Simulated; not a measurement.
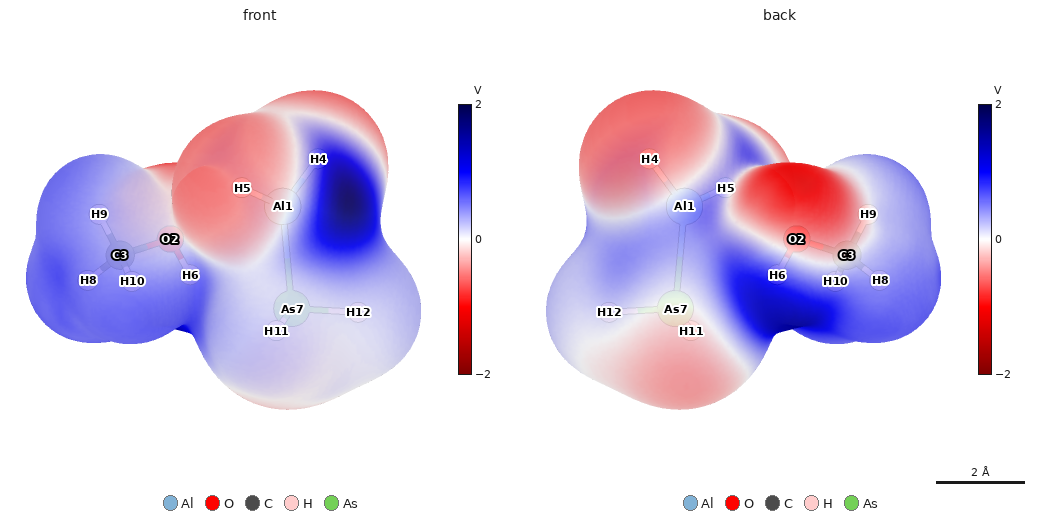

Figure. AlAsH₄···CH₄O. The molecular electrostatic potential painted on the density surface at 0.001 e/bohr³, seen from the front and from behind; red is negative and blue positive.

Not at a stationary point (largest force 0.5 eV/Å).

Theory: UKS BLYP-D4/def2-SVP.

Input file:

```
crystal:
  periodic: [false, false, false]
  atoms:
    - { symbol: Al, position_ang: [-0.7685, 1.1474, 1.057] }
    - { symbol: O, position_ang: [-0.1997, -0.7819, 0.2251] }
    - { symbol: C, position_ang: [0.1791, -2.096, -0.0782] }
    - { symbol: H, position_ang: [-2.2924, 1.3565, 1.2399] }
    - { symbol: H, position_ang: [0.1309, 1.5599, 2.2504] }
    - { symbol: H, position_ang: [-0.0863, 0.2439, -0.5349] }
    - { symbol: As, position_ang: [0.0592, 1.9691, -1.4939] }
    - { symbol: H, position_ang: [-0.3458, -2.4411, -0.9737] }
    - { symbol: H, position_ang: [-0.0851, -2.741, 0.7622] }
    - { symbol: H, position_ang: [1.2589, -2.1514, -0.2459] }
    - { symbol: H, position_ang: [1.3352, 1.2096, -1.8039] }
    - { symbol: H, position_ang: [0.8144, 2.7248, -0.4042] }
magnetization:
  spin_polarized: true
basis:
  gaussian: { orbitals: def2-SVP }
hamiltonian:
  xc: blyp
  dispersion: d4
relax:
  f_tol: 0.15
  max_steps: 25
  restrain:
    - { distance: [0, 6], at: 2.4, k: 30.0 }
    - { distance: [5, 1], at: 0.97, k: 30.0 }
    - { distance: [0, 1], at: 3.17, k: 30.0 }
    - { distance: [5, 6], at: 2.8, k: 30.0 }
output:
  orbitals: {}
```

Command:

```sh
dft run input.yaml --threads 4 --pin off --max-ram 5120MiB --backend cpu --events-out ev --progress --plain --runs-dir out
```

The fields are those of the run's last geometry, not of the input's.

Where is the surface potential most negative and most positive?

Answer. The most negative region (about −1.0 V) lies over O2, the most positive (about +1.7 V) over Al1. O2 is a likely acceptor of a hydrogen bond.

Time and hardware: the BLYP-D4/def2-SVP relaxation behind this (12 atoms in its input) took 78 s of wall time on 4 threads of Arm Neoverse N1, with a peak memory of 0.21 GiB. The host was shared, and the program was a development build.
